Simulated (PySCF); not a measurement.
# C$_{6}$H$_{13}$ClOSi: NMR shielding calculation

C$_{6}$H$_{13}$ClOSi, computed with GIAO PBE0/pcSseg-1 NMR shielding, non-relativistic, gas phase (PySCF 2.14.0).

The geometry comes from this level: GFN2-xTB. It belongs to a series of runs on one base structure; here: C replaced by Si. Figures and captions count atoms from 1; the log counts them from 0 in places.

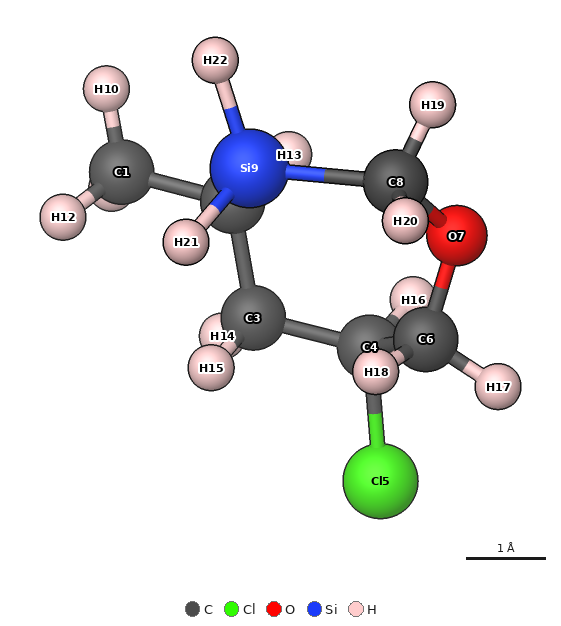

**Figure 1.** The structure (ball-and-stick view, seen at a tilt; atoms are numbered from 1 in the order of the input).

### Input file
```
{"job": {"kind": "nmr", "xc": "PBE0", "basis": "pcSseg-1"}, "charge": 0, "multiplicity": 1}
C     -2.224973    -1.301067    -0.413493
C     -0.928281    -0.495723    -0.492653
C      0.226110    -1.337652     0.068385
C      1.603509    -0.840035    -0.346020
Cl     2.813545    -2.034817     0.222927
C      2.013642     0.531469     0.202487
O      1.472730     1.579672    -0.561359
C      0.386424     2.274356     0.032593
Si    -1.130960     1.167365     0.420970
H     -3.050402    -0.739467    -0.843015
H     -2.132235    -2.241172    -0.955077
H     -2.471699    -1.528466     0.621132
H     -0.716872    -0.305718    -1.550896
H      0.124009    -2.363775    -0.298426
H      0.169729    -1.377368     1.159550
H      1.691367    -0.814366    -1.436160
H      3.104297     0.621489     0.127416
H      1.733961     0.617783     1.258494
H      0.126961     3.038790    -0.700856
H      0.736673     2.801137     0.930417
H     -1.209478     0.913620     1.867541
H     -2.348466     1.853330    -0.019612
```

The first line tells a small driver script what to run in PySCF; the rest is the geometry in Å.

Hardware: 1 CPU thread, shared host.

Launched with:
```bash
OMP_NUM_THREADS=1 python <driver script> task.json out
```

### Output
```
coarse grid: 18912 points
cycle   1  E = -1060.5179238934  dE =  9.645e-01  |g| = 6.035e-01  |ddm| = 4.132e+00
cycle   2  E = -1060.4501327944  dE =  6.779e-02  |g| = 8.586e-01  |ddm| = 1.335e+00
cycle   3  E = -1060.5933912431  dE = -1.433e-01  |g| = 9.864e-02  |ddm| = 8.856e-01
cycle   4  E = -1060.5950670193  dE = -1.676e-03  |g| = 3.582e-02  |ddm| = 1.102e-01
cycle   5  E = -1060.5953303195  dE = -2.633e-04  |g| = 9.024e-03  |ddm| = 3.667e-02
cycle   6  E = -1060.5953481044  dE = -1.778e-05  |g| = 2.627e-03  |ddm| = 1.105e-02
cycle   7  E = -1060.5953495801  dE = -1.476e-06  |g| = 5.581e-04  |ddm| = 2.885e-03
final grid: 171968 points
cycle   8  E = -1060.6599281806  dE = -5.600e-05  |g| = 1.299e-02  |ddm| = 3.937e-02
cycle   9  E = -1060.6598960765  dE =  3.210e-05  |g| = 1.830e-02  |ddm| = 2.302e-02
cycle  10  E = -1060.6599622456  dE = -6.617e-05  |g| = 1.680e-03  |ddm| = 1.443e-02
cycle  11  E = -1060.6599627834  dE = -5.379e-07  |g| = 3.416e-04  |ddm| = 1.824e-03
cycle  12  E = -1060.6599628079  dE = -2.443e-08  |g| = 1.009e-04  |ddm| = 4.436e-04
cycle  13  E = -1060.6599628100  dE = -2.132e-09  |g| = 3.604e-05  |ddm| = 1.506e-04
cycle  14  E = -1060.6599628103  dE = -2.904e-10  |g| = 7.498e-06  |ddm| = 3.707e-05
```

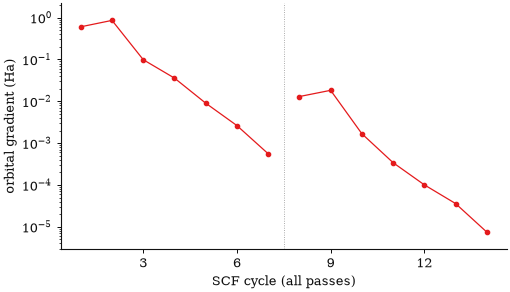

**Figure 2.** Convergence of the self-consistent field: orbital gradient against the SCF cycle. The dotted line marks the change from a coarse to the final integration grid. The first 7 cycles use a coarse grid, the final grid takes over at cycle 8, and the field converges after 14 cycles in all.

```
converged SCF energy = -1060.6599628103

GIAO shielding tensors (ppm)
atom      isotropic    diamagn.    paramagn.     s11        s22        s33       span
  0 C      166.074     245.193     -79.119    145.623    164.459    188.139     42.516
  1 C      168.581     250.470     -81.889    156.572    170.539    178.634     22.062
  2 C      135.434     248.276    -112.842    110.767    131.203    164.331     53.565
  3 C      122.113     244.412    -122.299     97.433    118.419    150.487     53.054
  4 Cl     787.932    1146.287    -358.355    550.177    747.953   1065.665    515.488
  5 C      103.786     245.038    -141.252     72.085     88.450    150.822     78.737
  6 O      309.002     396.034     -87.031    278.468    300.728    347.810     69.342
  7 C      126.340     247.742    -121.402     89.185    100.660    189.174     99.989
  8 Si     377.096     880.782    -503.686    338.239    354.828    438.221     99.983
  9 H       30.431      28.813       1.618     25.057     28.182     38.054     12.997
 10 H       30.399      29.110       1.289     25.515     28.186     37.496     11.981
 11 H       30.677      29.406       1.271     26.752     28.716     36.563      9.811
 12 H       30.596      33.241      -2.645     26.199     30.643     34.944      8.745
 13 H       29.527      32.154      -2.627     23.482     31.934     33.164      9.682
 14 H       30.047      31.892      -1.845     27.101     30.582     32.459      5.358
 15 H       27.969      30.299      -2.330     23.458     29.628     30.821      7.364
 16 H       27.362      29.157      -1.795     20.938     29.800     31.347     10.408
 17 H       28.681      30.420      -1.739     25.418     29.385     31.240      5.822
 18 H       27.816      29.118      -1.302     22.709     26.562     34.176     11.468
 19 H       28.037      28.925      -0.888     22.902     27.263     33.948     11.046
 20 H       27.687      30.141      -2.454     25.008     25.909     32.145      7.137
 21 H       27.628      30.177      -2.549     23.769     25.844     33.270      9.501
```

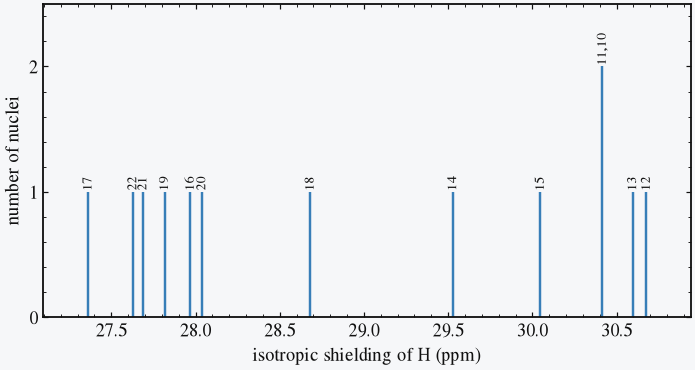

**Figure 3.** Isotropic shieldings of the hydrogen nuclei in this fixed geometry, labelled by atom number; shielding grows to the right, so chemical shift grows to the left. The least shielded is H17 (27.4 ppm), the most shielded H12 (30.7 ppm).

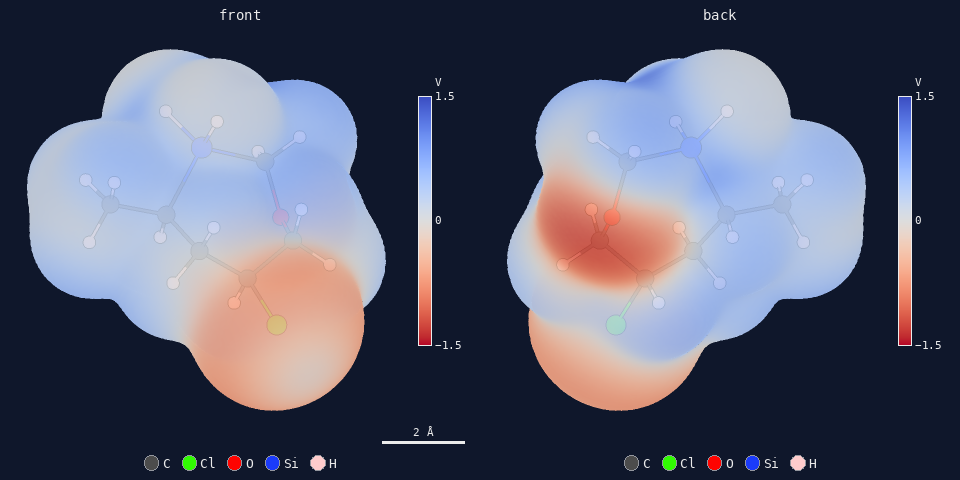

**Figure 4.** The molecular electrostatic potential painted on the density surface at 0.001 e/bohr³, seen at a tilt and from behind; the colour scale runs from red (negative) to blue (positive). Its dipole moment is 2.18 D.

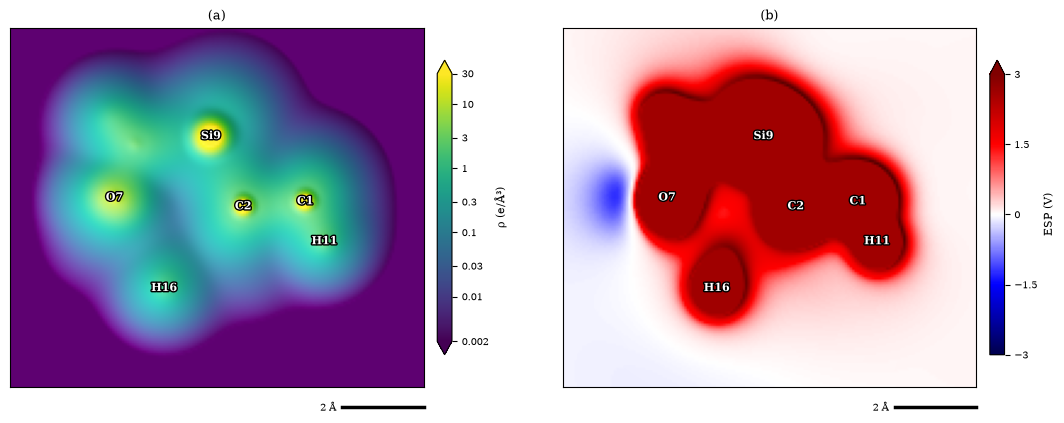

**Figure 5.** (a) electron density; (b) electrostatic potential on the plane of atoms C1, C2 and Si9. The section cuts through C, O, Si and H sites. C–C (1.53 Å): ρ at the midpoint is about 1.6 e/Å³. C–H (1.09 Å): ρ at the midpoint is about 2 e/Å³.

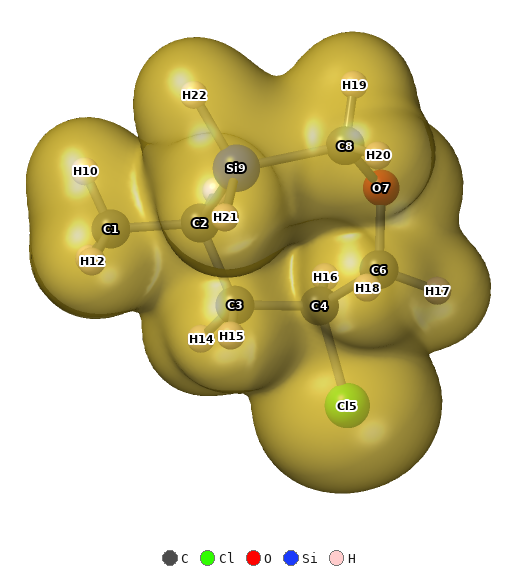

**Figure 6.** Isosurface of the total electron density at 0.05 e/Å³ (yellow), seen at a tilt. At this value the surface is in one piece. On the grid the lowest density along these lines, outside the cores, is 1.8 e/Å³ (C–O, 1.41 Å), 1.7 e/Å³ (C–C, 1.52 Å), 1.2 e/Å³ (C–Cl, 1.79 Å) and 0.77 e/Å³ (C–Si, 1.91 Å).

### Summary

```csv
quantity,value
outcome,converged
total energy,−1060.659963 hartree
HOMO,−7.20 eV
LUMO,0.46 eV
dipole moment,2.18 D
"isotropic shielding, C",103.8 to 168.6 ppm
"isotropic shielding, Cl",787.9 ppm
"isotropic shielding, O",309.0 ppm
"isotropic shielding, Si",377.1 ppm
"isotropic shielding, H",27.4 to 30.7 ppm
wall time,80 s
peak memory,1.1 GiB
```

Hardware used: one thread of Arm Neoverse V1. The machine was shared with other jobs.
